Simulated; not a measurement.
Molecular dynamics of CH$_{6}$F$_{2}$N (charge +1) (part 2 of 3)

Continued. System: CH$_{6}$F$_{2}$N, charge +1. Method: RKS revPBE-D4/STO-3G. One setting was made poor on purpose. It belongs to a series of runs on one base structure; here: dynamics from the start.

Geometry of the input (Å):
```
N  0.0556  0.0955  -1.5996
H  0.3033  -0.3443  -0.5080
H  0.8693  0.6536  -1.9942
H  -0.7928  0.7359  -1.5866
H  -0.1504  -0.6864  -2.2891
F  -1.1907  0.5478  1.1382
C  -0.0720  -0.0482  1.6932
F  0.5864  -0.8532  0.6005
H  0.7049  0.7050  2.0428
H  -0.3134  -0.8057  2.5028
```

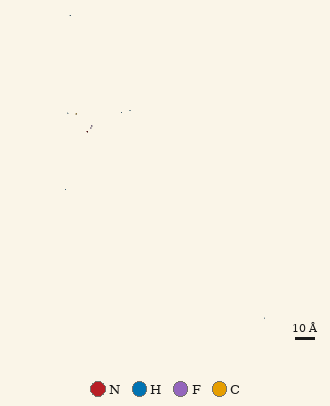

Figure 1. The geometry at step 14 of the log (ball-and-stick view, seen at an oblique angle).

**Trajectory as extended XYZ, continued**
```
10
Properties=species:S:1:pos:R:3:forces:R:3 step=4 time_fs=16.0 energy=-7907.36319 temperature=337326.3
N     0.6002   -1.0308   -1.9648   -1.1754   0.8038  -0.5435
H    -0.6050   -4.1621    1.9186   -0.2630   1.2076   1.0616
H     6.7197    2.2318   -3.3632    0.0155   0.0051  -0.0082
H   -13.2952   16.5664    1.2666   -0.0028   0.0033   0.0002
H    -1.2923    0.0515   -3.5486    1.2329  -0.6979   1.0533
F    -1.1990    0.5378    1.2072   -0.8062   0.3973   0.1790
C    -0.0743   -0.0171    1.6605    5.9789   0.6002  -1.1634
F     0.6024   -0.7519    0.5640   -1.8079   1.1049   2.1387
H     0.9615    0.8416    2.2472   -3.5491  -2.4906  -1.4413
H    -1.0058   -2.2848    3.5459    0.3771  -0.9338  -1.2764
10
Properties=species:S:1:pos:R:3:forces:R:3 step=5 time_fs=20.0 energy=-7886.58897 temperature=547454.1
N     0.8813   -1.5879   -2.0881   -0.0539   0.1654   0.1119
H    -1.3174   -6.5467    3.3495   -0.0891   0.7758   0.3579
H     9.5740    3.1099   -4.1068    0.0084   0.0030  -0.0034
H   -19.5891   24.2601    2.6252   -0.0012   0.0015   0.0002
H    -2.0370    0.3819   -4.3912    0.0572  -0.0416   0.0345
F    -1.2043    0.5405    1.2292   -0.5260   0.3436   0.3727
C     0.0221    0.1340    1.5941  -75.7425 -44.8385 -94.6066
F     0.6289   -0.6834    0.5666   -1.1501   1.2240   1.9798
H     0.3634    0.3207    1.9942   77.4130  43.1602  92.0974
H    -1.6151   -3.8693    4.5544    0.0843  -0.7935  -0.3445
10
Properties=species:S:1:pos:R:3:forces:R:3 step=6 time_fs=24.0 energy=-7901.24133 temperature=1248908.2
N     1.1502   -2.1322   -2.2041   -0.0510   0.0545   0.0883
H    -2.0310   -8.7726    4.8066   -0.0293   0.4423   0.0946
H    12.3701    3.9711   -4.8443    0.0039   0.0014  -0.0019
H   -25.7774   31.7901    3.9637   -0.0006   0.0007   0.0000
H    -2.7521    0.7070   -5.2263   -0.0054   0.0018  -0.0081
F    -1.2161    0.5461    1.2551   -0.3349   1.6250   1.9846
C    -0.8532   -0.2912    0.3254    4.3871  -2.7158  -1.6180
F     0.6439   -0.6073    0.5871   -3.9974   1.0409  -0.4540
H    11.5269    6.3652   15.7195    0.0015   0.0010   0.0023
H    -2.2349   -5.5298    5.4770    0.0261  -0.4517  -0.0878
10
Properties=species:S:1:pos:R:3:forces:R:3 step=7 time_fs=28.0 energy=-7888.72542 temperature=1198453.2
N     1.4084   -2.6618   -2.3204   -0.1470   0.1282   0.1229
H    -2.7424  -10.8837    6.2402   -0.0067   0.2295   0.0111
H    15.1296    4.8062   -5.5603    0.0025   0.0009  -0.0009
H   -31.8604   39.1615    5.2762   -0.0004   0.0004   0.0000
H    -3.4542    1.0330   -6.0635   -0.0043   0.0038  -0.0090
F    -1.2340    0.5665    1.2982    0.4199  -1.6770  -2.3426
C    -1.6608   -0.7479   -0.9325    1.9760   1.2610   2.9603
F     0.6227   -0.5254    0.6028   -2.2457   0.2881  -0.7370
H    22.4655   12.3108   29.1868    0.0005   0.0003   0.0007
H    -2.8387   -7.2051    6.3839    0.0051  -0.2353  -0.0055
10
Properties=species:S:1:pos:R:3:forces:R:3 step=8 time_fs=32.0 energy=-7887.08790 temperature=1150217.8
N     1.6552   -3.1670   -2.4381   -0.0422   0.0279   0.0131
H    -3.4539  -12.9305    7.6597    0.0000   0.0982  -0.0076
H    17.8595    5.6187   -6.2532    0.0018   0.0007  -0.0005
H   -37.8164   46.3528    6.5805   -0.0002   0.0003   0.0000
H    -4.1240    1.3336   -6.8923   -0.0031   0.0037  -0.0066
F    -1.2495    0.5771    1.3222    2.1816  -1.2429  -0.8943
C    -2.4286   -1.1828   -2.1267    0.0443   0.0000   0.0337
F     0.5857   -0.4418    0.6125   -2.1813   1.2144   0.8502
H    33.1875   18.1521   42.4164    0.0002   0.0001   0.0003
H    -3.4356   -8.8557    7.2859   -0.0011  -0.1023   0.0118
10
Properties=species:S:1:pos:R:3:forces:R:3 step=9 time_fs=36.0 energy=-7887.33387 temperature=1106528.5
N     1.8872   -3.6568   -2.5514    0.0080  -0.0033   0.0006
H    -4.1568  -14.9345    9.0498    0.0005   0.0324  -0.0054
H    20.5455    6.4145   -6.9115    0.0013   0.0005  -0.0003
H   -43.6596   53.3741    7.8634   -0.0002   0.0002   0.0000
H    -4.7661    1.6010   -7.7059   -0.0024   0.0036  -0.0052
F    -1.2471    0.5796    1.3351    2.8695  -1.5000  -1.1322
C    -3.1812   -1.6102   -3.3013   -0.0090  -0.0003  -0.0032
F     0.5341   -0.3526    0.6303   -2.8665   1.5023   1.1369
H    43.6976   23.8937   55.4056    0.0001   0.0001   0.0002
H    -4.0423  -10.4645    8.1749   -0.0014  -0.0355   0.0086
10
Properties=species:S:1:pos:R:3:forces:R:3 step=10 time_fs=40.0 energy=-7887.94598 temperature=1062152.6
N     2.1145   -4.1395   -2.6625    0.0083  -0.0042   0.0005
H    -4.8524  -16.9050   10.3870    0.0001   0.0069  -0.0012
H    23.2043    7.2041   -7.5389    0.0010   0.0004  -0.0002
H   -49.3993   60.2417    9.1052   -0.0001   0.0001   0.0000
H    -5.3831    1.8521   -8.5011   -0.0021   0.0041  -0.0047
F    -1.2200    0.5720    1.3348    4.3476  -2.1474  -1.7579
C    -3.9199   -2.0318   -4.4504   -0.0085  -0.0017  -0.0037
F     0.4591   -0.2580    0.6547   -4.3455   2.1510   1.7634
H    53.9908   29.5367   68.1379    0.0001   0.0000   0.0001
H    -4.6300  -12.0348    9.0559   -0.0008  -0.0093   0.0037
10
Properties=species:S:1:pos:R:3:forces:R:3 step=11 time_fs=44.0 energy=-7889.33423 temperature=1020904.9
N     2.3437   -4.6143   -2.7730    0.0065  -0.0036   0.0005
H    -5.5358  -18.8213   11.6889   -0.0002  -0.0008   0.0008
H    25.8304    7.9939   -8.1585    0.0008   0.0003  -0.0002
H   -55.0385   66.9704   10.3249   -0.0001   0.0001   0.0000
H    -5.9578    2.0878   -9.2929   -0.0019   0.0047  -0.0043
F    -1.1547    0.5521    1.3209    5.8781  -2.7260  -2.4557
C    -4.6418   -2.4497   -5.5744   -0.0063  -0.0031  -0.0030
F     0.3530   -0.1475    0.6904   -5.8767   2.7294   2.4606
H    64.0633   35.0663   80.6101    0.0001   0.0000   0.0001
H    -5.2033  -13.5683    9.9274   -0.0003  -0.0011   0.0013
10
Properties=species:S:1:pos:R:3:forces:R:3 step=12 time_fs=48.0 energy=-7891.36273 temperature=983988.5
N     2.5693   -5.0795   -2.8841    0.0052  -0.0032   0.0002
H    -6.2093  -20.6893   12.9643   -0.0003  -0.0024   0.0013
H    28.4084    8.7503   -8.7727    0.0007   0.0003  -0.0001
H   -60.5882   73.5678   11.5437   -0.0001   0.0001   0.0000
H    -6.5155    2.3275  -10.0968   -0.0016   0.0047  -0.0037
F    -1.0399    0.5117    1.2908    2.9551  -1.2488  -1.2957
C    -5.3474   -2.8614   -6.6814   -0.0051  -0.0040  -0.0031
F     0.2042   -0.0147    0.7443   -2.9538   1.2525   1.3007
H    73.9446   40.4831   92.8222    0.0000   0.0000   0.0001
H    -5.7839  -15.0582   10.7765   -0.0002   0.0008   0.0004
10
Properties=species:S:1:pos:R:3:forces:R:3 step=13 time_fs=52.0 energy=-7886.23010 temperature=942282.8
N     2.7917   -5.5351   -2.9967    0.0042  -0.0034  -0.0007
H    -6.8683  -22.5350   14.2176   -0.0003  -0.0021   0.0012
H    30.9407    9.4778   -9.3731    0.0006   0.0002  -0.0001
H   -66.0264   80.0489   12.7468   -0.0001   0.0001   0.0000
H    -7.0683    2.5872  -10.8845   -0.0012   0.0037  -0.0026
F    -0.9020    0.4627    1.2509  -40.5431  14.7599  19.2935
C    -6.0397   -3.2629   -7.7686   -0.0048  -0.0042  -0.0045
F     0.0299    0.1235    0.8075   40.5447 -14.7549 -19.2868
H    83.6550   45.7823  104.7730    0.0000   0.0000   0.0000
H    -6.3700  -16.5228   11.6107   -0.0001   0.0007   0.0002
10
Properties=species:S:1:pos:R:3:forces:R:3 step=14 time_fs=56.0 energy=-7891.29052 temperature=909500.6
N     3.0137   -5.9805   -3.1044    0.0036  -0.0024   0.0002
H    -7.5044  -24.3477   15.4538   -0.0003  -0.0022   0.0013
H    33.4228   10.1871   -9.9533    0.0005   0.0002  -0.0001
H   -71.3498   86.4252   13.9137   -0.0001   0.0001   0.0000
H    -7.6055    2.8504  -11.6496   -0.0010   0.0044  -0.0024
F    -1.0963    0.5372    1.3636    3.8404  -1.2033  -1.9296
C    -6.7193   -3.6579   -8.8347   -0.0032  -0.0040  -0.0023
F     0.1825    0.1361    0.7205   -3.8397   1.2061   1.9330
H    93.1784   50.9871  116.4711    0.0000   0.0000   0.0000
H    -6.9692  -17.9711   12.4361   -0.0001   0.0011  -0.0001
10
Properties=species:S:1:pos:R:3:forces:R:3 step=15 time_fs=60.0 energy=-7889.19242 temperature=874499.8
N     3.2376   -6.4137   -3.2047    0.0029  -0.0019   0.0004
H    -8.1211  -26.1294   16.6576   -0.0002  -0.0020   0.0012
H    35.8688   10.8708  -10.5232    0.0004   0.0002  -0.0001
H   -76.5895   92.6842   15.0679    0.0000   0.0001   0.0000
H    -8.1274    3.0999  -12.4017   -0.0008   0.0043  -0.0020
F    -1.2582    0.6014    1.4582    5.8752  -1.6713  -3.0056
C    -7.3837   -4.0479   -9.8797   -0.0026  -0.0038  -0.0018
F     0.3046    0.1566    0.6585   -5.8748   1.6734   3.0080
H   102.5074   56.1100  127.9429    0.0000   0.0000   0.0000
H    -7.5842  -19.3815   13.2449   -0.0001   0.0010  -0.0002
10
Properties=species:S:1:pos:R:3:forces:R:3 step=16 time_fs=64.0 energy=-7887.92569 temperature=839632.8
N     3.4569   -6.8408   -3.3016    0.0025  -0.0016   0.0004
H    -8.7442  -27.8886   17.8374   -0.0002  -0.0018   0.0011
H    38.2765   11.5334  -11.0742    0.0004   0.0001  -0.0001
H   -81.7429   98.8138   16.2073    0.0000   0.0001   0.0000
H    -8.6442    3.3451  -13.1312   -0.0007   0.0040  -0.0016
F    -1.3695    0.6522    1.5316    4.0671  -1.0819  -2.1062
C    -8.0355   -4.4327  -10.9097   -0.0022  -0.0036  -0.0017
F     0.3791    0.1867    0.6258   -4.0668   1.0837   2.1082
H   111.6348   61.1430  139.1988    0.0000   0.0000   0.0000
H    -8.1916  -20.7539   14.0367    0.0000   0.0009  -0.0002
10
Properties=species:S:1:pos:R:3:forces:R:3 step=17 time_fs=68.0 energy=-7887.40837 temperature=806813.3
N     3.6700   -7.2631   -3.3945    0.0022  -0.0014   0.0003
H    -9.3750  -29.6261   19.0070   -0.0002  -0.0016   0.0010
H    40.6429   12.1886  -11.6210    0.0003   0.0001  -0.0001
H   -86.7841  104.8288   17.3054    0.0000   0.0000   0.0000
H    -9.1639    3.5940  -13.8391   -0.0005   0.0037  -0.0012
F    -1.4455    0.6938    1.5896    2.7187  -0.6867  -1.4250
C    -8.6818   -4.8082  -11.9273   -0.0019  -0.0033  -0.0016
F     0.4216    0.2216    0.6105   -2.7185   0.6882   1.4266
H   120.5671   66.0736  150.2327    0.0000   0.0000   0.0000
H    -8.7801  -22.1108   14.8160    0.0000   0.0008  -0.0002
10
Properties=species:S:1:pos:R:3:forces:R:3 step=18 time_fs=72.0 energy=-7887.17795 temperature=771153.1
N     3.8790   -7.6755   -3.4804    0.0020  -0.0012   0.0003
H    -9.9978  -31.3236   20.1562   -0.0002  -0.0014   0.0009
H    42.9799   12.8277  -12.1797    0.0003   0.0001   0.0000
H   -91.6878  110.7369   18.3606    0.0000   0.0000   0.0000
H    -9.6794    3.8494  -14.5453   -0.0004   0.0033  -0.0010
F    -1.4977    0.7286    1.6343    2.1012  -0.5027  -1.1180
C    -9.3165   -5.1704  -12.9254   -0.0017  -0.0030  -0.0015
F     0.4431    0.2638    0.6007   -2.1010   0.5041   1.1195
H   129.3125   70.8882  161.0450    0.0000   0.0000   0.0000
H    -9.3383  -23.4312   15.5749    0.0000   0.0007  -0.0002
10
Properties=species:S:1:pos:R:3:forces:R:3 step=19 time_fs=76.0 energy=-7887.08123 temperature=741363.9
N     4.0816   -8.0803   -3.5603    0.0017  -0.0011   0.0003
H   -10.6158  -32.9817   21.2754   -0.0002  -0.0012   0.0008
H    45.2717   13.4617  -12.7172    0.0003   0.0001   0.0000
H   -96.4714  116.5172   19.3887    0.0000   0.0000   0.0000
H   -10.1868    4.1103  -15.2584   -0.0004   0.0030  -0.0008
F    -1.5347    0.7574    1.6655    1.8269  -0.4084  -0.9823
C    -9.9388   -5.5226  -13.8986   -0.0015  -0.0027  -0.0014
F     0.4475    0.3137    0.5986   -1.8268   0.4097   0.9836
H   137.8767   75.6073  171.6458    0.0000   0.0000   0.0000
H    -9.8757  -24.7042   16.3192    0.0000   0.0006  -0.0002
10
Properties=species:S:1:pos:R:3:forces:R:3 step=20 time_fs=80.0 energy=-7887.05865 temperature=712944.9
N     4.2799   -8.4820   -3.6393    0.0016  -0.0010   0.0002
H   -11.2343  -34.6051   22.3719   -0.0001  -0.0011   0.0008
H    47.5346   14.1018  -13.2381    0.0002   0.0001   0.0000
H  -101.1546  122.1695   20.4074    0.0000   0.0000   0.0000
H   -10.6840    4.3582  -15.9577   -0.0003   0.0028  -0.0006
F    -1.5581    0.7840    1.6884    1.7453  -0.3685  -0.9472
C   -10.5552   -5.8691  -14.8490   -0.0014  -0.0025  -0.0014
F     0.4371    0.3623    0.6045   -1.7453   0.3696   0.9484
H   146.2632   80.2348  182.0539    0.0000   0.0000   0.0000
H   -10.4002  -25.9556   17.0498    0.0000   0.0006  -0.0002
10
Properties=species:S:1:pos:R:3:forces:R:3 step=21 time_fs=84.0 energy=-7887.11622 temperature=688053.2
N     4.4708   -8.8816   -3.7201    0.0014  -0.0009   0.0002
H   -11.8483  -36.1957   23.4473   -0.0001  -0.0010   0.0007
H    49.7951   14.7370  -13.7624    0.0002   0.0001   0.0000
H  -105.7440  127.6902   21.4219    0.0000   0.0000   0.0000
H   -11.1788    4.5976  -16.6437   -0.0002   0.0025  -0.0005
F    -1.5634    0.8138    1.7027    1.8738  -0.3832  -1.0269
C   -11.1640   -6.2098  -15.7815   -0.0013  -0.0023  -0.0013
F     0.4090    0.4100    0.6208   -1.8737   0.3843   1.0279
H   154.4771   84.7554  192.2942    0.0000   0.0000   0.0000
H   -10.8884  -27.1999   17.7618    0.0000   0.0005  -0.0002
10
Properties=species:S:1:pos:R:3:forces:R:3 step=22 time_fs=88.0 energy=-7887.28816 temperature=659273.7
N     4.6556   -9.2746   -3.8036    0.0013  -0.0009   0.0002
H   -12.4436  -37.7598   24.4925   -0.0001  -0.0009   0.0007
H    52.0261   15.3641  -14.3036    0.0002   0.0001   0.0000
H  -110.2469  133.0782   22.4222    0.0000   0.0000   0.0000
H   -11.6589    4.8378  -17.3020   -0.0002   0.0023  -0.0004
F    -1.5493    0.8440    1.7041    2.2945  -0.4584  -1.2696
C   -11.7581   -6.5459  -16.6959   -0.0012  -0.0021  -0.0012
F     0.3614    0.4620    0.6462   -2.2945   0.4594   1.2705
H   162.5290   89.1732  202.3525    0.0000   0.0000   0.0000
H   -11.3379  -28.4327   18.4653    0.0000   0.0004  -0.0002
10
Properties=species:S:1:pos:R:3:forces:R:3 step=23 time_fs=92.0 energy=-7887.63224 temperature=633666.1
N     4.8444   -9.6603   -3.8907    0.0012  -0.0008   0.0002
H   -13.0193  -39.2800   25.5167   -0.0001  -0.0008   0.0006
H    54.2022   15.9913  -14.8469    0.0002   0.0001   0.0000
H  -114.6382  138.3674   23.4041    0.0000   0.0000   0.0000
H   -12.1031    5.0658  -17.9031   -0.0002   0.0021  -0.0003
F    -1.5175    0.8685    1.6958    3.1441  -0.6141  -1.7648
C   -12.3328   -6.8777  -17.5898   -0.0011  -0.0019  -0.0012
F     0.2955    0.5142    0.6778   -3.1441   0.6151   1.7657
H   170.4051   93.4952  212.2251    0.0000   0.0000   0.0000
H   -11.7643  -29.6595   19.1560    0.0000   0.0004  -0.0001
10
Properties=species:S:1:pos:R:3:forces:R:3 step=24 time_fs=96.0 energy=-7888.41871 temperature=611781.5
N     5.0309  -10.0400   -3.9782    0.0011  -0.0008   0.0001
H   -13.5620  -40.7597   26.5342   -0.0001  -0.0008   0.0006
H    56.3326   16.6112  -15.3756    0.0002   0.0001   0.0000
H  -118.9301  143.5841   24.3487    0.0000   0.0000   0.0000
H   -12.5267    5.2792  -18.4728   -0.0002   0.0019  -0.0003
F    -1.4594    0.8874    1.6726    5.1487  -0.9812  -2.9244
C   -12.8954   -7.2029  -18.4647   -0.0010  -0.0018  -0.0012
F     0.2081    0.5695    0.7255   -5.1487   0.9821   2.9253
H   178.1187   97.7204  221.9270    0.0000   0.0000   0.0000
H   -12.1916  -30.8851   19.8267    0.0000   0.0004  -0.0001
```

The revPBE-D4/STO-3G dynamics run behind this (10 atoms in its input) took 1.9 min of wall time on one thread of Arm Neoverse V1, with a peak memory of 0.081 GiB. The command was `dft run input.yaml --threads 1 --pin off --max-ram 2048MiB --backend cpu --events-out ev --progress --plain --runs-dir out`. The host was shared, so the time is rough. The program was a development build.
